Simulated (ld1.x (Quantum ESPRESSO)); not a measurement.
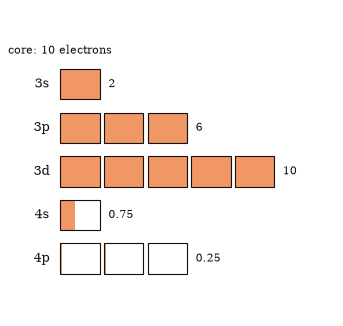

The valence shells of the reference configuration: a box for each of the 2l + 1 orbitals, shaded by the share of the shell that is filled, with the electron count at the right.

## Pseudopotential generation for Cu (part 1 of 2)

- system: copper (Cu, Z = 29), core [Ne], reference valence 3s2 3p6 3d10 4s0.75 4p0.25, valence charge 19.
- method: ultrasoft potential, BP86, scalar-relativistic, made with ld1.x (Quantum ESPRESSO) 7.5

## The input
```
 &input
   title='Cu', zed=29., rel=1, dft='BP', iswitch=3,
   config='[Ar] 3d10 4s0.75 4p0.25',
   nld=3, rlderiv=1.65, eminld=-10.0, emaxld=5.0, deld=0.04
 /
 &inputp
   pseudotype=3, tm=.true., lloc=-1, rcloc=1.00,
   nlcc=.false.,
   which_augfun='PSQ', rmatch_augfun=0.95,
   file_pseudopw='Cu.UPF', file_wfcaegen='ae.wfc', file_wfcncgen='nc.wfc', file_beta='beta', file_chi='chi', file_wfcusgen='us.wfc'
 /
6
3S  1  0   2.00   0.00  0.95  1.30  0.0
4S  2  0   0.75   0.00  0.95  1.30  0.0
3P  2  1   6.00   0.00  1.20  1.50  0.0
4P  3  1   0.25   0.00  1.20  1.50  0.0
3D  3  2  10.00   0.00  1.35  1.50  0.0
3D  3  2   0.00   1.10  1.35  1.50  0.0
 &test
   configts(1)='3s2 3p6 3d10 4s0.75 4p0.25'
 /
```

## Input of the test run
```
 &input
   title='Cu', zed=29., rel=1, dft='BP', iswitch=2,
   config='[Ar] 3d10 4s0.75 4p0.25'
 /
 &test
   file_pseudo='Cu.UPF', nconf=8,
   configts(1)='3s2 3p6 3d10 4s0.75 4p0.25',
   configts(2)='3s2 3p6 3d10 4s1 4p0',
   configts(3)='3s2 3p6 3d10 4s0 4p0',
   configts(4)='3s2 3p6 3d9 4s0 4p0',
   configts(5)='3s2 3p6 3d9 4s2 4p0',
   configts(6)='3s2 3p6 3d10 4s0 4p1',
   configts(7)='3s2 3p6 3d9 4s1 4p0',
   configts(8)='3s2 3p6 3d8 4s0 4p0'
 /
```

Launched with:
```bash
ld1.x < Cu.in > Cu.out
```

## The program's output
```
     Program LD1 v.7.5
     --------------------------- All-electron run ----------------------------

     Cu
     scalar relativistic calculation

     atomic number is 29.00
     dft =BP   lsd =0 sic =0 latt =0  beta=0.20 tr2=1.0E-14
     Exchange-correlation= BP
                           (   1   1   1   1   0   0   0)
     mesh =1199 r(mesh) = 100.25372 a.u. xmin = -7.00 dx = 0.01250
     1 Ry =  13.60569312 eV, c = 137.03599908

     n l     nl                  e(Ry)          e(Ha)          e(eV)
     1 0     1S 1( 2.00)      -650.8052      -325.4026     -8854.6563
     2 0     2S 1( 2.00)       -78.1669       -39.0835     -1063.5149
     2 1     2P 1( 6.00)       -67.4697       -33.7348      -917.9719
     3 0     3S 1( 2.00)        -8.4828        -4.2414      -115.4148
     3 1     3P 1( 6.00)        -5.3556        -2.6778       -72.8669
     3 2     3D 1(10.00)        -0.4253        -0.2127        -5.7868
     4 0     4S 1( 0.75)        -0.3835        -0.1918        -5.2180
     4 1     4P 1( 0.25)        -0.0823        -0.0412        -1.1204

     final scf error:  9.7E-15 reached in  27 iterations

     Etot =   -3310.655180 Ry,   -1655.327590 Ha,  -45043.758421 eV

     Ekin =    3359.866851 Ry,    1679.933426 Ha,   45713.317313 eV
     Encl =   -7969.146113 Ry,   -3984.573057 Ha, -108425.756468 eV
     Eh   =    1434.701792 Ry,     717.350896 Ha,   19520.112299 eV
     Exc  =    -136.077710 Ry,     -68.038855 Ha,   -1851.431565 eV

     normalization and overlap integrals

     s(1S/1S) =  1.000000  <r> =   0.0521  <r2> =    0.0037  r(max) =   0.0341
     s(2S/2S) =  1.000000  <r> =   0.2352  <r2> =    0.0653  r(max) =   0.1960
     s(2P/2P) =  1.000000  <r> =   0.2064  <r2> =    0.0523  r(max) =   0.1585
     s(3S/3S) =  1.000000  <r> =   0.7119  <r2> =    0.5864  r(max) =   0.6112
     s(3P/3P) =  1.000000  <r> =   0.7495  <r2> =    0.6653  r(max) =   0.6189
     s(3D/3D) =  1.000000  <r> =   1.0430  <r2> =    1.5539  r(max) =   0.6036
     s(4S/4S) =  1.000000  <r> =   2.8850  <r2> =    9.8259  r(max) =   2.2428
     s(4P/4P) =  1.000000  <r> =   4.8853  <r2> =   29.5282  r(max) =   3.4736

     ------------------------ End of All-electron run ------------------------

     --------------------- Generating US pseudopotential ---------------------

      Generating local potential from pseudized AE potential:
      Matching radius rcloc =   1.0000

      Local pseudo, rcloc= 1.008 Estimated cut-off energy=    24.61 Ry
      Wfc-us  3S rcutus= 1.294  Estimated cut-off energy=    32.96 Ry
      Wfc-us  4S rcutus= 1.294  Estimated cut-off energy=    67.86 Ry
      Wfc-us  3P rcutus= 1.503  Estimated cut-off energy=    38.31 Ry
      Wfc-us  4P rcutus= 1.503  Estimated cut-off energy=    72.64 Ry
      Wfc-us  3D rcutus= 1.503  Estimated cut-off energy=    51.41 Ry
      Wfc-us  3D rcutus= 1.503  Estimated cut-off energy=    87.41 Ry

     Q pseudized with Bessel functions
     Expected ecutrho=     472.7971 due to l1=  2   l2=  2

     ------------------- End of pseudopotential generation -------------------

     --------------------------- All-electron run ----------------------------

     Cu
     scalar relativistic calculation

     atomic number is 29.00
     dft =BP   lsd =0 sic =0 latt =0  beta=0.20 tr2=1.0E-14
     Exchange-correlation= BP
                           (   1   1   1   1   0   0   0)
     mesh =1199 r(mesh) = 100.25372 a.u. xmin = -7.00 dx = 0.01250
     1 Ry =  13.60569312 eV, c = 137.03599908

     n l     nl                  e(Ry)          e(Ha)          e(eV)
     1 0     1S 1( 2.00)      -650.8052      -325.4026     -8854.6563
     2 0     2S 1( 2.00)       -78.1669       -39.0835     -1063.5149
     2 1     2P 1( 6.00)       -67.4697       -33.7348      -917.9719
     3 0     3S 1( 2.00)        -8.4828        -4.2414      -115.4148
     3 1     3P 1( 6.00)        -5.3556        -2.6778       -72.8669
     3 2     3D 1(10.00)        -0.4253        -0.2127        -5.7868
     4 0     4S 1( 0.75)        -0.3835        -0.1918        -5.2180
     4 1     4P 1( 0.25)        -0.0823        -0.0412        -1.1204

     final scf error:  9.7E-15 reached in  27 iterations

     Etot =   -3310.655180 Ry,   -1655.327590 Ha,  -45043.758421 eV

     Ekin =    3359.866851 Ry,    1679.933426 Ha,   45713.317313 eV
     Encl =   -7969.146113 Ry,   -3984.573057 Ha, -108425.756468 eV
     Eh   =    1434.701792 Ry,     717.350896 Ha,   19520.112299 eV
     Exc  =    -136.077710 Ry,     -68.038855 Ha,   -1851.431565 eV

     normalization and overlap integrals

     s(1S/1S) =  1.000000  <r> =   0.0521  <r2> =    0.0037  r(max) =   0.0341
     s(2S/2S) =  1.000000  <r> =   0.2352  <r2> =    0.0653  r(max) =   0.1960
     s(2P/2P) =  1.000000  <r> =   0.2064  <r2> =    0.0523  r(max) =   0.1585
     s(3S/3S) =  1.000000  <r> =   0.7119  <r2> =    0.5864  r(max) =   0.6112
     s(3P/3P) =  1.000000  <r> =   0.7495  <r2> =    0.6653  r(max) =   0.6189
     s(3D/3D) =  1.000000  <r> =   1.0430  <r2> =    1.5539  r(max) =   0.6036
     s(4S/4S) =  1.000000  <r> =   2.8850  <r2> =    9.8259  r(max) =   2.2428
     s(4P/4P) =  1.000000  <r> =   4.8853  <r2> =   29.5282  r(max) =   3.4736

     ------------------------ End of All-electron run ------------------------

     Computing logarithmic derivative in   1.65115
     Computing logarithmic derivative in   1.65115
     Computing the partial wave expansion
     R is outside the sphere for l=    0 j= 0.00
     R is outside the sphere for l=    0 j= 0.00
     R is outside the sphere for l=    1 j= 0.00
     R is outside the sphere for l=    1 j= 0.00
     R is outside the sphere for l=    2 j= 0.00
     R is outside the sphere for l=    2 j= 0.00

     ---------------------- Testing the pseudopotential ----------------------

     Cu
     scalar relativistic calculation

     atomic number is 29.00   valence charge is 19.00
     dft =BP   lsd =0 sic =0 latt =0  beta=0.20 tr2=1.0E-14
     mesh =1199 r(mesh) = 100.25372 xmin = -7.00 dx = 0.01250

     n l     nl             e AE (Ry)        e PS (Ry)    De AE-PS (Ry)
     1 0     3S   1( 2.00)       -8.48283       -8.48283        0.00000
     2 1     3P   1( 6.00)       -5.35562       -5.35562        0.00000
     3 2     3D   1(10.00)       -0.42532       -0.42533        0.00001
     2 0     4S   1( 0.75)       -0.38351       -0.38350       -0.00002
     3 1     4P   1( 0.25)       -0.08234       -0.08234       -0.00000

     eps = 5.9E-15  iter = 61

     Etot =   -3310.655180 Ry,   -1655.327590 Ha,  -45043.758421 eV
     Etotps =  -393.611020 Ry,    -196.805510 Ha,   -5355.350741 eV

     Ekin =      63.648169 Ry,      31.824085 Ha,     865.977460 eV
     Encl =    -889.796639 Ry,    -444.898319 Ha,  -12106.300009 eV
     Ehrt =     351.403117 Ry,     175.701559 Ha,    4781.082975 eV
     Ecxc =     -37.663181 Ry,     -18.831590 Ha,    -512.433681 eV
     Epseu=     118.797514 Ry,      59.398757 Ha,    1616.322513 eV

     ---------------------- End of pseudopotential test ----------------------
```

## Output of the test run (extracts)
```
     ---------------------- Testing the pseudopotential ----------------------

     Cu
     scalar relativistic calculation

     atomic number is 29.00   valence charge is 19.00
     dft =BP   lsd =0 sic =0 latt =0  beta=0.20 tr2=1.0E-14
     mesh =1199 r(mesh) = 100.25372 xmin = -7.00 dx = 0.01250

     n l     nl             e AE (Ry)        e PS (Ry)    De AE-PS (Ry)
     1 0     3S   1( 2.00)       -8.48283       -8.48283        0.00000
     2 1     3P   1( 6.00)       -5.35562       -5.35562        0.00000
     3 2     3D   1(10.00)       -0.42532       -0.42533        0.00001
     2 0     4S   1( 0.75)       -0.38351       -0.38350       -0.00002
     3 1     4P   1( 0.25)       -0.08234       -0.08234       -0.00000

     eps = 7.3E-15  iter = 21

     Etot =   -3310.655181 Ry,   -1655.327590 Ha,  -45043.758424 eV
     Etotps =  -393.611020 Ry,    -196.805510 Ha,   -5355.350742 eV

     Ekin =      63.648169 Ry,      31.824085 Ha,     865.977460 eV
     Encl =    -889.796639 Ry,    -444.898319 Ha,  -12106.300009 eV
     Ehrt =     351.403117 Ry,     175.701559 Ha,    4781.082976 eV
     Ecxc =     -37.663181 Ry,     -18.831590 Ha,    -512.433681 eV
     Epseu=     118.797514 Ry,      59.398757 Ha,    1616.322514 eV

     ---------------------- End of pseudopotential test ----------------------

     ---------------------- Testing the pseudopotential ----------------------

     Cu
     scalar relativistic calculation

     atomic number is 29.00   valence charge is 19.00
     dft =BP   lsd =0 sic =0 latt =0  beta=0.20 tr2=1.0E-14
     mesh =1199 r(mesh) = 100.25372 xmin = -7.00 dx = 0.01250

     n l     nl             e AE (Ry)        e PS (Ry)    De AE-PS (Ry)
     1 0     3S   1( 2.00)       -8.43985       -8.44810        0.00825  !
     2 1     3P   1( 6.00)       -5.31230       -5.31985        0.00756  !
     3 2     3D   1(10.00)       -0.38245       -0.38854        0.00609  !
     2 0     4S   1( 1.00)       -0.35260       -0.34901       -0.00359
     3 1     4P   1( 0.00)       -0.05590       -0.05676        0.00086

     eps = 6.1E-15  iter = 15

     Etot =   -3310.729878 Ry,   -1655.364939 Ha,  -45044.774734 eV
     Etotps =  -393.685145 Ry,    -196.842572 Ha,   -5356.359267 eV
     dEtot_ae =      -0.074697 Ry
     dEtot_ps =      -0.074125 Ry,   Delta E=      -0.000572 Ry

     Ekin =      63.566690 Ry,      31.783345 Ha,     864.868882 eV
     Encl =    -890.194303 Ry,    -445.097151 Ha,  -12111.710506 eV
     Ehrt =     352.095448 Ry,     176.047724 Ha,    4790.502621 eV
     Ecxc =     -37.689554 Ry,     -18.844777 Ha,    -512.792500 eV
     Epseu=     118.536573 Ry,      59.268287 Ha,    1612.772236 eV

     ---------------------- End of pseudopotential test ----------------------

     ---------------------- Testing the pseudopotential ----------------------

     Cu
     scalar relativistic calculation

     atomic number is 29.00   valence charge is 19.00
     dft =BP   lsd =0 sic =0 latt =0  beta=0.20 tr2=1.0E-14
     mesh =1199 r(mesh) = 100.25372 xmin = -7.00 dx = 0.01250

     n l     nl             e AE (Ry)        e PS (Ry)    De AE-PS (Ry)
     1 0     3S   1( 2.00)       -9.06940       -9.03919       -0.03021  !
     2 1     3P   1( 6.00)       -5.94440       -5.91665       -0.02775  !
     3 2     3D   1(10.00)       -1.01277       -0.99175       -0.02102  !
     2 0     4S   1( 0.00)       -0.87677       -0.91298        0.03620  !
     3 1     4P   1( 0.00)       -0.47369       -0.47547        0.00179

     eps = 7.3E-15  iter = 19

     Etot =   -3310.119832 Ry,   -1655.059916 Ha,  -45036.474633 eV
     Etotps =  -393.066566 Ry,    -196.533283 Ha,   -5347.943077 eV
     dEtot_ae =       0.535349 Ry
     dEtot_ps =       0.544453 Ry,   Delta E=      -0.009104 Ry

     Ekin =      61.631617 Ry,      30.815809 Ha,     838.540868 eV
     Encl =    -880.452684 Ry,    -440.226342 Ha,  -11979.169028 eV
     Ehrt =     340.953592 Ry,     170.476796 Ha,    4638.909943 eV
     Ecxc =     -37.419013 Ry,     -18.709506 Ha,    -509.111605 eV
     Epseu=     122.219921 Ry,      61.109961 Ha,    1662.886745 eV

     ---------------------- End of pseudopotential test ----------------------

     ---------------------- Testing the pseudopotential ----------------------

     Cu
     scalar relativistic calculation

     atomic number is 29.00   valence charge is 19.00
     dft =BP   lsd =0 sic =0 latt =0  beta=0.20 tr2=1.0E-14
     mesh =1199 r(mesh) = 100.25372 xmin = -7.00 dx = 0.01250

     n l     nl             e AE (Ry)        e PS (Ry)    De AE-PS (Ry)
     1 0     3S   1( 2.00)      -10.31369      -10.34132        0.02763  !
     2 1     3P   1( 6.00)       -7.17873       -7.20372        0.02499  !
     3 2     3D   1( 9.00)       -2.18391       -2.20398        0.02007  !
     2 0     4S   1( 0.00)       -1.63098       -1.61023       -0.02074  !
     3 1     4P   1( 0.00)       -1.10719       -1.16116        0.05397  !

     eps = 6.0E-15  iter = 28

     Etot =   -3308.544356 Ry,   -1654.272178 Ha,  -45015.039189 eV
     Etotps =  -391.497048 Ry,    -195.748524 Ha,   -5326.588699 eV
     dEtot_ae =       2.110825 Ry
     dEtot_ps =       2.113971 Ry,   Delta E=      -0.003146 Ry

     Ekin =      61.460304 Ry,      30.730152 Ha,     836.210041 eV
     Encl =    -853.577920 Ry,    -426.788960 Ha,  -11613.519239 eV
     Ehrt =     318.788624 Ry,     159.394312 Ha,    4337.340189 eV
     Ecxc =     -36.324666 Ry,     -18.162333 Ha,    -494.222259 eV
     Epseu=     118.156609 Ry,      59.078305 Ha,    1607.602569 eV

     ---------------------- End of pseudopotential test ----------------------

     ---------------------- Testing the pseudopotential ----------------------

     Cu
     scalar relativistic calculation

     atomic number is 29.00   valence charge is 19.00
     dft =BP   lsd =0 sic =0 latt =0  beta=0.20 tr2=1.0E-14
     mesh =1199 r(mesh) = 100.25372 xmin = -7.00 dx = 0.01250

     n l     nl             e AE (Ry)        e PS (Ry)    De AE-PS (Ry)
     1 0     3S   1( 2.00)       -8.82737       -8.96214        0.13476  !
     2 1     3P   1( 6.00)       -5.69036       -5.81407        0.12370  !
     3 2     3D   1( 9.00)       -0.71045       -0.81537        0.10491  !
     2 0     4S   1( 2.00)       -0.44038       -0.41993       -0.02044  !
     3 1     4P   1( 0.00)       -0.09261       -0.11673        0.02412  !

     eps = 8.8E-15  iter =146

     Etot =   -3310.587175 Ry,   -1655.293588 Ha,  -45042.833164 eV
     Etotps =  -393.480649 Ry,    -196.740325 Ha,   -5353.576963 eV
     dEtot_ae =       0.068005 Ry
     dEtot_ps =       0.130370 Ry,   Delta E=      -0.062365 Ry

     Ekin =      64.633928 Ry,      32.316964 Ha,     879.389388 eV
     Encl =    -877.572998 Ry,    -438.786499 Ha,  -11939.988897 eV
     Ehrt =     343.750273 Ry,     171.875136 Ha,    4676.960723 eV
     Ecxc =     -37.090961 Ry,     -18.545480 Ha,    -504.648231 eV
     Epseu=     112.799108 Ry,      56.399554 Ha,    1534.710054 eV

     ---------------------- End of pseudopotential test ----------------------
```

(Continued in part 2.) Outcome of the run: generated, but the overlap operator is not positive, so unusable.

Run time: the calculation behind this took 2.1 s of wall time on one thread (processor not recorded).
